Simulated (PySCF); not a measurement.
**NMR shielding calculation of C₂H₃BrF₂**

The run: NMR shielding calculation of C₂H₃BrF₂ (2-bromo-1,1-difluoroethane), SMILES FC(F)CBr. Method and program: GIAO PBE0/aug-pcSseg-1 NMR shielding, non-relativistic, IEF-PCM benzene (PySCF 2.14.0).

The geometry comes from this level: GFN2-xTB. It belongs to a series of runs on one base structure; here: solvent benzene; PBE0/aug-pcSseg-1; damp 0.3. Figures and captions count atoms from 1; the log counts them from 0 in places.

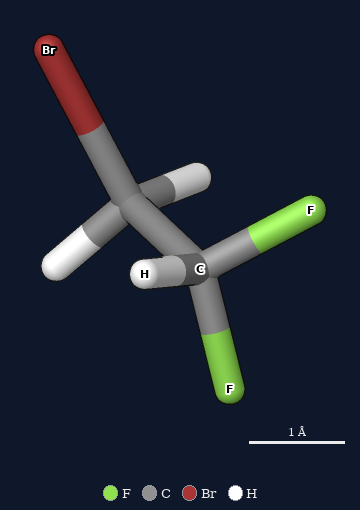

*The structure (stick view, seen at a tilt).*

Bond lengths as drawn: Br–C 1.94 Å, C–C 1.52 Å, C–F 1.35 Å and C–H 1.09 to 1.10 Å.

### Results in brief

| quantity | value |
| --- | --- |
| outcome | converged |
| total energy | −2851.002346 hartree |
| HOMO | −8.42 eV |
| LUMO | −0.66 eV |
| dipole moment | 1.49 D |
| isotropic shielding, F | 294.1 to 313.1 ppm |
| isotropic shielding, C | 62.9 to 142.7 ppm |
| isotropic shielding, Br | 2375.3 ppm |
| isotropic shielding, H | 25.2 to 27.9 ppm |
| hardware | 1 CPU thread, shared host |
| wall time | 12 s |
| peak memory | 0.9 GiB |

### Remarks

Settings chosen away from the usual ones: solvent benzene; PBE0/aug-pcSseg-1; damp 0.3. Spin–orbit coupling is left out, which matters for the heavy atoms.

### Input
```
{"job": {"kind": "nmr", "xc": "PBE0", "basis": "aug-pcSseg-1", "solvent": "benzene", "pop": true, "scf": {"damp": 0.3}}, "charge": 0, "multiplicity": 1}
F      1.207467    -1.350413    -0.133057
C      0.763478    -0.083549     0.051183
F      1.340856     0.664708    -0.910894
C     -0.750721    -0.062309    -0.072682
Br    -1.462129     1.599353     0.619509
H      1.131011     0.267444     1.027811
H     -1.175609    -0.877218     0.512218
H     -1.045296    -0.148603    -1.118655
```

The first line tells a small driver script what to run in PySCF; the rest is the geometry in Å.

Launched with:
```bash
OMP_NUM_THREADS=1 python <driver script> task.json out
```

### The program's output
```
damping 0.30 in the first 6 cycles
final grid: 74816 points
cycle   1  E = -2850.9288606325  dE = -6.612e-01  |g| = 9.287e-01  |ddm| = 3.625e+00
cycle   2  E = -2850.9707210863  dE = -4.186e-02  |g| = 4.707e-01  |ddm| = 7.358e-01
cycle   3  E = -2850.9858735416  dE = -1.515e-02  |g| = 3.335e-01  |ddm| = 4.927e-01
cycle   4  E = -2850.9934308083  dE = -7.557e-03  |g| = 2.448e-01  |ddm| = 3.518e-01
cycle   5  E = -2850.9974742373  dE = -4.043e-03  |g| = 1.801e-01  |ddm| = 2.653e-01
cycle   6  E = -2850.9912631980  dE =  6.211e-03  |g| = 2.702e-01  |ddm| = 2.855e-01
cycle   7  E = -2850.9784738970  dE =  1.279e-02  |g| = 3.964e-01  |ddm| = 4.249e-01
cycle   8  E = -2851.0023379150  dE = -2.386e-02  |g| = 6.468e-03  |ddm| = 2.520e-01
cycle   9  E = -2851.0023441173  dE = -6.202e-06  |g| = 3.193e-03  |ddm| = 9.469e-03
cycle  10  E = -2851.0023464180  dE = -2.301e-06  |g| = 2.311e-04  |ddm| = 3.478e-03
cycle  11  E = -2851.0023464282  dE = -1.028e-08  |g| = 8.746e-05  |ddm| = 3.272e-04
cycle  12  E = -2851.0023464297  dE = -1.442e-09  |g| = 1.292e-05  |ddm| = 9.044e-05
cycle  13  E = -2851.0023464297  dE = -6.821e-12  |g| = 6.417e-06  |ddm| = 1.573e-05
converged SCF energy = -2851.0023464297

GIAO shielding tensors (ppm)
atom      isotropic    diamagn.    paramagn.     s11        s22        s33       span
  0 F      294.053     482.241    -188.188    192.240    331.429    358.490    166.250
  1 C       62.931     220.148    -157.217     47.905     65.480     75.408     27.504
  2 F      313.131     479.972    -166.841    220.232    344.828    374.332    154.100
  3 C      142.690     249.455    -106.764    119.595    145.317    163.160     43.565
  4 Br    2375.335    3124.942    -749.607   1976.498   2121.883   3027.626   1051.127
  5 H       25.215      20.653       4.562     22.190     25.733     27.721      5.531
  6 H       27.867      23.716       4.151     20.965     27.549     35.087     14.122
  7 H       27.809      23.689       4.120     22.021     26.768     34.636     12.615
```

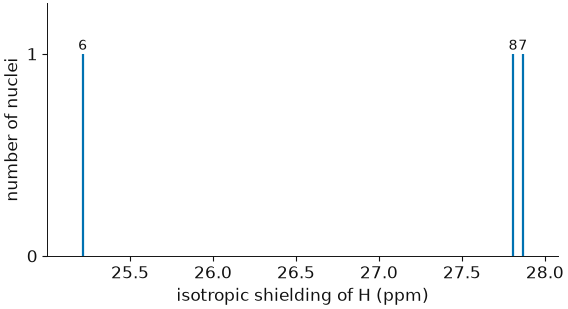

*Isotropic shieldings of the hydrogen nuclei in this fixed geometry, labelled by atom number; shielding grows to the right, so chemical shift grows to the left.*

The least shielded is H6 (25.2 ppm), the most shielded H7 (27.9 ppm).

Hardware used: one thread of AMD EPYC 9R45. The machine was shared with other jobs.
